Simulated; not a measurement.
A series of calculations on SiNH$_{3}$F$_{2}$ and related structures

**1. Relaxation**

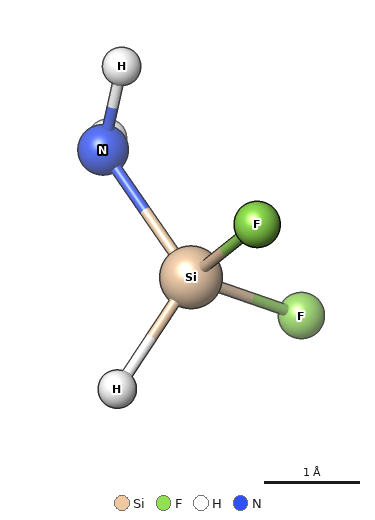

Starting structure of SiNH3F2. The picture is a ball-and-stick view, seen from a free direction.

It is one of the separated products of a reaction.

The calculation used an electronic-structure code, RKS PBE0-D4/def2-TZVP.

Input
```yaml
crystal:
  periodic: [false, false, false]
  atoms:
    - {symbol: Si, position_ang: [-0.683260, 0.091551, 1.596243]}
    - {symbol: F, position_ang: [0.478079, -0.910209, 1.986704]}
    - {symbol: F, position_ang: [-1.455329, 0.447806, 2.940700]}
    - {symbol: H, position_ang: [-1.646183, -0.557253, 0.707544]}
    - {symbol: N, position_ang: [-0.069355, 1.615443, 1.045280]}
    - {symbol: H, position_ang: [0.878867, 1.572675, 0.690451]}
    - {symbol: H, position_ang: [-0.154128, 2.368345, 1.716584]}
basis:
  gaussian: {orbitals: def2-TZVP}
hamiltonian: {xc: pbe0, dispersion: d4}
relax: {f_tol: 0.005, max_steps: 200}
```

Launched with:
```bash
dft run in.yaml --threads 4 --pin off --events-out ev --progress --plain --max-ram 66560MiB --backend cpu
```

> What does the optimiser find from here?

The atom that moves furthest after the best rigid fit is H6 (0.67 Å). Largest moves by element: H 0.67 Å, F 0.25 Å, N 0.15 Å, Si 0.08 Å. Among the contacts that change: Si1–N5 1.733 → 1.684 Å, Si1–F2 1.583 → 1.591 Å, Si1–H4 1.462 → 1.470 Å, N5–H6 1.013 → 1.006 Å. Among the angles between lasting bonds that change: Si1–N5–H7 114.4° → 122.6°, Si1–N5–H6 113.9° → 121.4°, H4–Si1–N5 115.5° → 110.9°. Over 13 accepted moves (15 points after the start) the energy falls by 2.53 kcal/mol. The largest force component goes from 1.4 to 0.00079 eV/Å. The line search rejected the trial steps at points 4, 7 of the run, counted from 0.

Step by step:

```tsv
step	E − E(0), kcal/mol	largest force component, eV/Å	note
0	0.00	1.4125	
1	-1.10	0.7379	
2	-1.66	0.2505	
3	-2.05	0.1676	
4	-2.02	0.2441	rejected
5	-2.16	0.0729	
6	-2.26	0.0429	
7	-1.74	1.4773	rejected
8	-2.34	0.0758	
9	-2.39	0.2715	
10	-2.45	0.1031	
11	-2.52	0.0274	
12	-2.52	0.0132	
13	-2.52	0.0212	
14	-2.53	0.0084	
15	-2.53	0.0008
```

Final geometry:

```xyz
7

Si   -0.6713    0.1156    1.6748
F     0.3958   -0.9274    2.2257
F    -1.6422    0.3791    2.9012
H    -1.3776   -0.5370    0.5631
N    -0.0271    1.5943    1.1917
H     0.3766    1.7177    0.2787
H     0.2946    2.2861    1.8482
```

The end point in the same view:

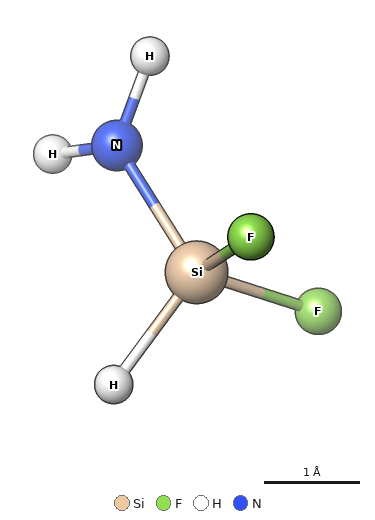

**2. Relaxation**

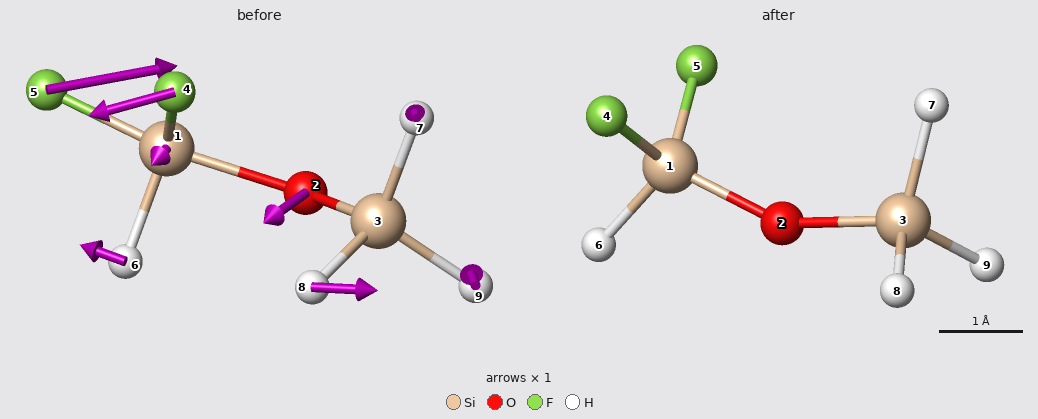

The structure of Si2H4OF2 before (left) and after (right) a relaxation, at one scale. The purple arrows give the displacements, at their true length.

Style: ball-and-stick. Shown at a tilt.

Computed with RKS PBE0-D4/def2-TZVP.

Input
```yaml
crystal:
  periodic: [false, false, false]
  atoms:
    - {symbol: Si, position_ang: [-0.639219, -0.180821, 1.062930]}
    - {symbol: O, position_ang: [0.029294, -0.369522, -0.565379]}
    - {symbol: Si, position_ang: [0.806483, -1.685007, -1.201529]}
    - {symbol: F, position_ang: [0.428642, -1.230211, 1.656710]}
    - {symbol: F, position_ang: [-1.133224, 0.312063, 2.560038]}
    - {symbol: H, position_ang: [-1.995515, -0.558990, 0.626954]}
    - {symbol: H, position_ang: [2.210839, -1.752269, -0.725593]}
    - {symbol: H, position_ang: [0.098353, -2.939297, -0.844765]}
    - {symbol: H, position_ang: [0.798842, -1.507301, -2.675581]}
basis:
  gaussian: {orbitals: def2-TZVP}
hamiltonian: {xc: pbe0, dispersion: d4}
relax: {f_tol: 0.005, max_steps: 200}
```

Run as
```bash
dft run in.yaml --threads 4 --pin off --events-out ev --progress --plain --max-ram 66560MiB --backend cuda --devices 0, --max-vram 37GiB
```

Question: What changed between the two?

Answer: F5 moves most after the best rigid fit: 1.65 Å. Largest moves by element: F 1.65 Å, O 0.90 Å, H 0.85 Å, Si 0.38 Å. Among the contacts that change: Si1–O2 1.770 → 1.600 Å, Si1–F5 1.652 → 1.582 Å, Si1–F4 1.611 → 1.582 Å, Si1–H6 1.474 → 1.464 Å. Among the angles between lasting bonds that change: O2–Si1–F5 168.1° → 110.1°, Si1–O2–Si3 128.0° → 152.0°, O2–Si1–F4 91.1° → 110.1°. Among other motions, groups turn about O2–Si3 by about 70°. After 23 accepted moves (27 points after the start) the energy has fallen by 57.5 kcal/mol. The largest force component goes from 3.8 to 0.0037 eV/Å. The line search rejected the trial steps at points 11, 16, 18, 19 of the run, counted from 0. The forces were under the threshold at step 20 (counted from 0), but the run went on from there. The run took about 40 s of wall time on a shared GPU.

**3. Reaction**

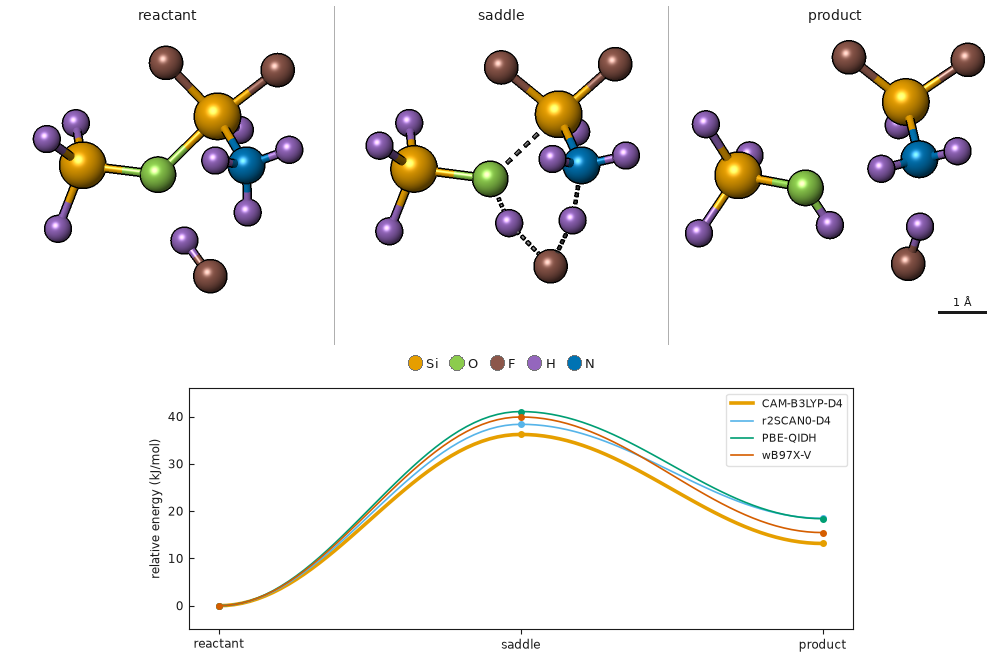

A reaction step of Si$_{2}$NH$_{8}$OF$_{3}$, with its energy diagram. Style: ball-and-stick. Shown at a tilt. Dashed sticks mark bonds that form or break.

Stationary points at PBE0-D4/def2-TZVP, single-point energies with CAM-B3LYP-D4, r2SCAN0-D4, PBE-QIDH, wB97X-V (def2-TZVPP where no basis is named). The energies are electronic, without zero-point or thermal terms, and both ends are the minima reached downhill from the saddle, with any fragments still in contact.

### What happens, and what does it cost?

Counted by bonded pieces, the reactant holds HF + Si₂H₇NOF₂ and the product holds HF + SiH₃NF₂ + SiH₄O. From the reactant over the saddle to the product, bonds form: H–O (1.51 → 1.04 → 0.97 Å), F–H (1.84 → 1.19 → 0.97 Å). Bonds break: O–Si (1.77 → 2.01 → 2.81 Å), H–N (1.03 → 1.23 → 1.63 Å), F–H (0.97 → 1.38 → 1.86 Å). The saddle has one imaginary mode, 442i cm⁻¹. With CAM-B3LYP-D4 the barrier is 36.2 kJ/mol from the reactant and 23.1 kJ/mol from the product, and the product lies 13.2 kJ/mol above the reactant.

```
       level  barrier from the reactant (kJ/mol)  barrier from the product (kJ/mol)  the product less the reactant (kJ/mol)
CAM-B3LYP-D4                                36.2                               23.1                                    13.2
  r2SCAN0-D4                                38.4                               19.9                                    18.5
    PBE-QIDH                                41.1                               22.7                                    18.4
     wB97X-V                                39.9                               24.4                                    15.5
```

Hardware for the timed runs behind this: one NVIDIA H100 GPU, with 4 threads of AMD EPYC 7R13. The hosts and some GPUs were shared with other jobs. The program was a development build.
